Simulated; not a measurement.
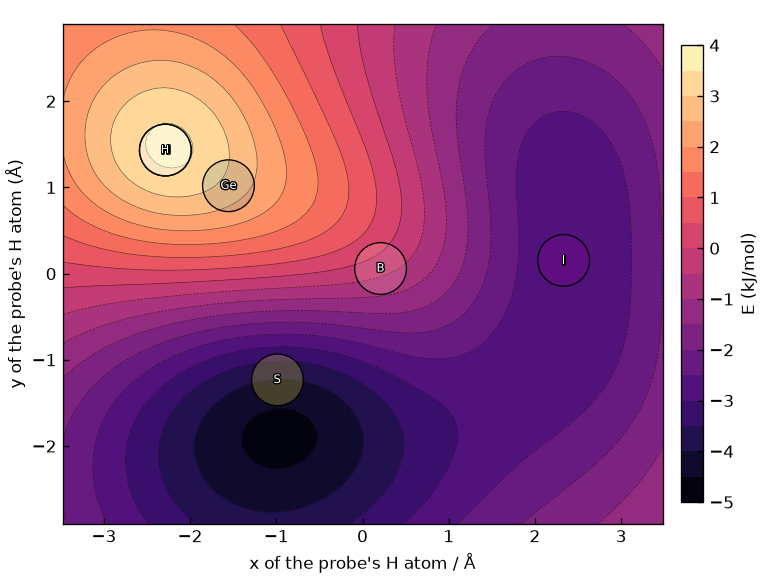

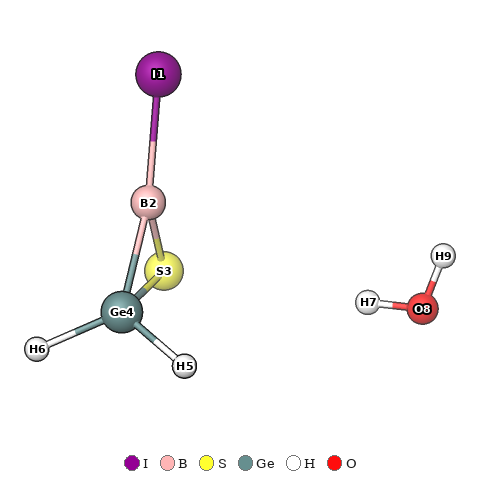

Energy landscape of BGeH₂IS (SMILES I[B]1[S][GeH2]1) with the probe H2O. 
- The probe is moved over a plane parallel to the molecule's main plane, 3.37 Å above it.
- First axis: x of the probe's H atom. Second axis: y of the probe's H atom.
- Nothing is relaxed (molecule and probe rigid, the probe upright with H nearest the plane).
- Grid: 13 × 11 points.
- All energies are given in kJ/mol relative to molecule and probe far apart, each relaxed in its own basis (no counterpoise correction).
- Level of theory: RHF/def2-SVPD.

Drawn: filled contours, labelled circles for the molecule's atoms, projected on the plane. Between grid points the surface is interpolated. The second picture is the structure at the lowest point.

> Where are the wells?

The lowest grid point is at x of the probe's H atom = −1.16 Å, y of the probe's H atom = −1.74 Å, −4.6 kJ/mol from molecule and probe far apart, each relaxed in its own basis (no counterpoise correction). The highest grid point, x of the probe's H atom = −2.32 Å, y of the probe's H atom = 1.74 Å, lies 8.1 kJ/mol above the lowest. Fitted over the points near the minimum, the curvatures are about 0.016 and 0.026 eV/Å² along the soft and the stiff direction.

The input of one point:

```yaml
crystal:
  periodic: [false, false, false]
  atoms:
    - { symbol: I, position_ang: [2.332566, 0.153213, 9.0e-06] }
    - { symbol: B, position_ang: [0.209285, 0.059505, -2.2e-05] }
    - { symbol: S, position_ang: [-0.986608, -1.232169, 6.0e-06] }
    - { symbol: Ge, position_ang: [-1.555242, 1.019451, 7.0e-06] }
    - { symbol: H, position_ang: [-2.286671, 1.433196, 1.270167] }
    - { symbol: H, position_ang: [-2.287011, 1.433057, -1.270003] }
    - { symbol: H, position_ang: [-1.16, -1.74, 3.37] }
    - { symbol: O, position_ang: [-1.16, -1.74, 4.313357] }
    - { symbol: H, position_ang: [-0.255524, -1.74, 4.581413] }
basis:
  gaussian: { orbitals: def2-SVPD }
hamiltonian:
  xc: hf
output:
  forces: true
```

Each point was launched as `dft run input.yaml --threads 1 --pin off --max-ram 2560MiB --backend cpu --events-out ev --progress --plain --runs-dir out`. The whole map (143 points run) took 51 min on 1 thread of Arm Neoverse N1 (shared host).
